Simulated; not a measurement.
# BH3O3: single-point calculation

The run: single-point calculation of BH3O3, SMILES OB(O)O. Method and program: NEVPT2/6-31G*, RHF.

The geometry comes from this level: PBE0-D4/def2-TZVP.

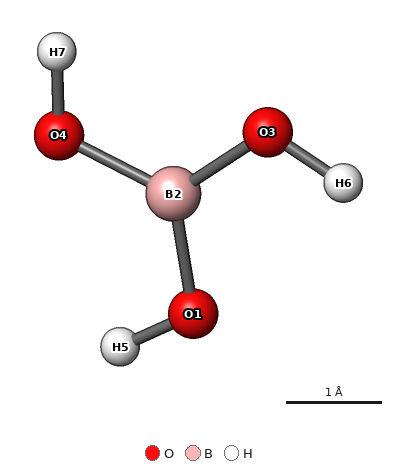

Figure 1. The input geometry (ball-and-stick view, seen at an oblique angle; atoms are numbered from 1 in the order of the input).

### Input
```yaml
crystal:
  periodic: [false, false, false]
  atoms:
    - {symbol: O, position_ang: [-1.329950, -0.251650, 0.184550]}
    - {symbol: B, position_ang: [-0.000000, 0.000000, -0.000010]}
    - {symbol: O, position_ang: [0.430260, 1.279290, -0.210830]}
    - {symbol: O, position_ang: [0.899670, -1.027640, 0.026210]}
    - {symbol: H, position_ang: [-1.506600, -1.184610, 0.322580]}
    - {symbol: H, position_ang: [-0.292710, 1.910130, -0.207270]}
    - {symbol: H, position_ang: [1.799320, -0.725540, -0.115220]}
basis:
  gaussian:
    orbitals: "6-31G*"
correlation:
  method: sc_nevpt2
  active_space:
    window: {electrons: 4, orbitals: 4}
    states: [{multiplicity: 1, weights: [1]}]
```

Hardware: 1 thread of Arm Neoverse V1, 112 GiB of memory available, shared host.

Launched with:
```bash
dft run run.yaml --threads 1 --pin off --max-ram 2610MiB --events-out events.jsonl --progress --plain --runs-dir runs
```

### Log
```
Functional definition: HF
  name "HF"
  exchange = exact_x
  correlation = 0
613 factors; integrals over basis functions are off by at most 8.4e-4 eV
mean field evaluation 1: about -6831.3107 eV, gradient 4.5e1 eV
mean field evaluation 2: about -6831.3169 eV, gradient 4.5e1 eV
mean field evaluation 4: about -6834.9631 eV, gradient 2.6e0 eV
mean field evaluation 8: about -6834.9836 eV, gradient 7.6e-2 eV
mean field -6834.98361553 eV, -251.1810149525 hartree, gradient 3.5e-6 eV, S^2 0.000000; 0 other end points of the search recorded, 0 dependent functions left out
reference -6834.98361553 eV, -251.1810149525 hartree; 16, 16 occupied and 50, 50 virtual orbitals, 613 factors
state -6836.25468551 eV, -251.2277259125 hartree
state -6836.25468551 eV, -251.2277259125 hartree; corrected -6851.21413327 eV, -251.7774754779 hartree
state -6836.21674865 eV, -251.2263317587 hartree
state -6836.21674865 eV, -251.2263317587 hartree; corrected -6851.11786354 eV, -251.7739376307 hartree
state -6836.25468551 eV, -251.2277259125 hartree; corrected -6851.21413327 eV, -251.7774754779 hartree
2 active orbitals were swapped for others, from the solution at -6836.21674675 eV, -251.2263316889 hartree to that at -6836.25468545 eV, -251.2277259106 hartree; typed "places" are swapped only where nearly empty or full, and so, without "given_window_search", are "orbital_numbers", "shells" and a window whose orbitals a file names under [Active]
Total energy: -6851.21413327 eV, -251.7774754779 hartree
```

### Key numbers

| quantity | value |
| --- | --- |
| outcome | converged |
| total energy | −251.777475 hartree |
| SCF energy | −251.181015 hartree |
| correlation energy | −0.596461 hartree |
| basis functions | 66 |
| SCF solution under orbital rotations | stable |
| wall time | 11 s |
| peak memory | 0.11 GiB |
